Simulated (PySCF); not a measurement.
**C$_{3}$H$_{9}$FSSi: NMR shielding calculation**

- system: C$_{3}$H$_{9}$FSSi
- method: GIAO PBE0/pcSseg-1 NMR shielding, non-relativistic, gas phase (PySCF 2.14.0)

The geometry comes from this level: GFN2-xTB. Figures and captions count atoms from 1; the log counts them from 0 in places.

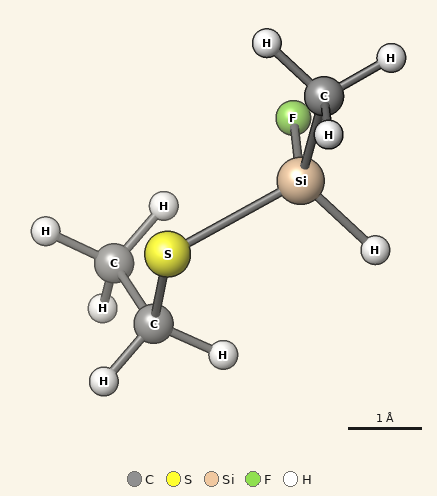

Figure 1. The input geometry (ball-and-stick view, seen at a tilt).

The input:
```
{"job": {"xc": "PBE0", "basis": "pcSseg-1", "kind": "nmr", "pop": false}, "charge": 0, "multiplicity": 1}
C     -2.424019     0.111848    -0.329837
C     -1.576924    -1.007092     0.241348
S     -0.074227    -0.377957     1.083765
Si     1.233362    -0.016424    -0.569587
C      2.813717     0.776662     0.072510
F      0.535854     1.009944    -1.610897
H     -2.697796     0.812698     0.455293
H     -1.884157     0.652012    -1.102964
H     -3.333538    -0.300091    -0.763336
H     -1.260213    -1.707284    -0.530553
H     -2.118691    -1.550737     1.014430
H      1.362215    -1.223604    -1.368332
H      3.316339     0.134533     0.787640
H      2.604210     1.721751     0.566467
H      3.499454     0.971729    -0.745664
```

The first line tells a small driver script what to run in PySCF; the rest is the geometry in Å.

Command:
```bash
OMP_NUM_THREADS=1 python <driver script> task.json out
```

What the program printed:
```
coarse grid: 13176 points
cycle   1  E = -906.6898396869  dE =  3.353e-01  |g| = 6.280e-01  |ddm| = 3.335e+00
cycle   2  E = -906.6368651331  dE =  5.297e-02  |g| = 8.790e-01  |ddm| = 1.176e+00
cycle   3  E = -906.7658882006  dE = -1.290e-01  |g| = 8.854e-02  |ddm| = 6.871e-01
cycle   4  E = -906.7673672028  dE = -1.479e-03  |g| = 2.675e-02  |ddm| = 9.508e-02
cycle   5  E = -906.7675147221  dE = -1.475e-04  |g| = 3.974e-03  |ddm| = 2.460e-02
cycle   6  E = -906.7675188086  dE = -4.086e-06  |g| = 1.348e-03  |ddm| = 6.187e-03
final grid: 117248 points
cycle   7  E = -906.8102351990  dE = -2.597e-05  |g| = 8.628e-03  |ddm| = 2.138e-02
cycle   8  E = -906.8102258641  dE =  9.335e-06  |g| = 1.047e-02  |ddm| = 1.615e-02
cycle   9  E = -906.8102535643  dE = -2.770e-05  |g| = 5.202e-04  |ddm| = 9.330e-03
cycle  10  E = -906.8102536263  dE = -6.198e-08  |g| = 2.083e-04  |ddm| = 7.189e-04
cycle  11  E = -906.8102536371  dE = -1.085e-08  |g| = 3.421e-05  |ddm| = 1.885e-04
cycle  12  E = -906.8102536374  dE = -2.533e-10  |g| = 1.286e-05  |ddm| = 4.352e-05
```

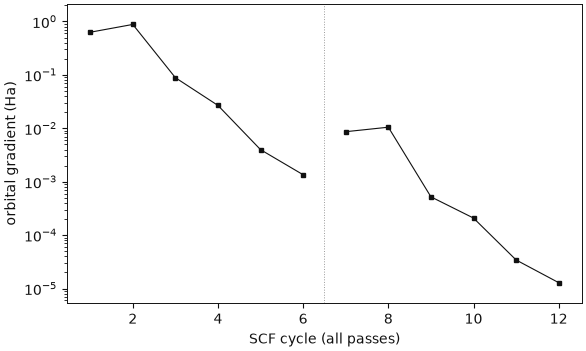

Figure 2. Convergence of the self-consistent field: orbital gradient against the SCF cycle. The dotted line marks the change from a coarse to the final integration grid. The first 6 cycles use a coarse grid, the final grid takes over at cycle 7, and the field converges after 12 cycles in all.

```
converged SCF energy = -906.8102536374

GIAO shielding tensors (ppm)
atom      isotropic    diamagn.    paramagn.     s11        s22        s33       span
  0 C      164.838     248.229     -83.391    146.885    159.581    188.046     41.161
  1 C      156.829     251.752     -94.922    136.132    159.554    174.802     38.671
  2 S      567.023    1061.160    -494.137    436.564    564.637    699.870    263.306
  3 Si     317.262     879.695    -562.433    270.587    336.350    344.850     74.263
  4 C      186.962     254.747     -67.785    176.655    187.039    197.191     20.536
  5 F      344.594     472.776    -128.181    307.603    349.340    376.840     69.236
  6 H       30.321      30.199       0.122     26.497     28.521     35.945      9.448
  7 H       30.080      30.854      -0.774     24.501     31.231     34.508     10.007
  8 H       30.411      28.184       2.228     25.402     27.008     38.825     13.423
  9 H       29.041      32.252      -3.211     23.819     28.303     35.000     11.181
 10 H       28.973      31.043      -2.070     22.428     27.874     36.617     14.189
 11 H       26.036      30.154      -4.118     22.887     24.033     31.187      8.300
 12 H       31.564      29.886       1.679     26.794     29.389     38.510     11.716
 13 H       30.994      30.910       0.084     26.423     29.361     37.197     10.774
 14 H       31.157      27.977       3.179     26.616     27.957     38.897     12.281
```

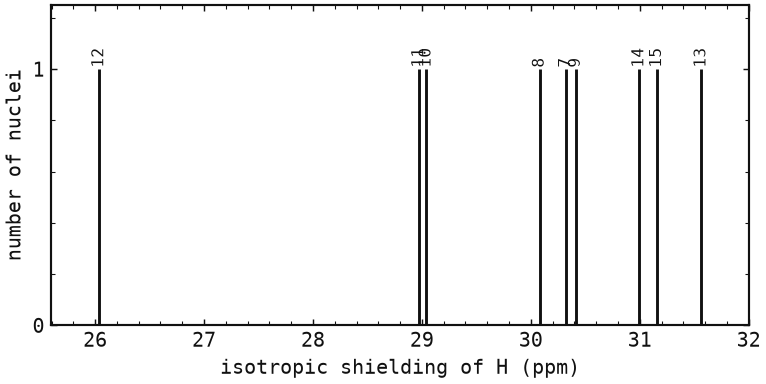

Figure 3. Isotropic shieldings of the hydrogen nuclei in this fixed geometry, labelled by atom number; shielding grows to the right, so chemical shift grows to the left. The least shielded is H12 (26.0 ppm), the most shielded H13 (31.6 ppm).

Results in brief:

```csv
quantity,value
outcome,converged
total energy,−906.810254 hartree
HOMO,−7.11 eV
LUMO,0.39 eV
dipole moment,0.98 D
"isotropic shielding, C",156.8 to 187.0 ppm
"isotropic shielding, S",567.0 ppm
"isotropic shielding, Si",317.3 ppm
"isotropic shielding, F",344.6 ppm
"isotropic shielding, H",26.0 to 31.6 ppm
hardware,"1 CPU thread, shared host"
wall time,14 s
peak memory,0.79 GiB
```

Hardware: one thread of AMD EPYC 7B13. The machine was shared with other jobs.
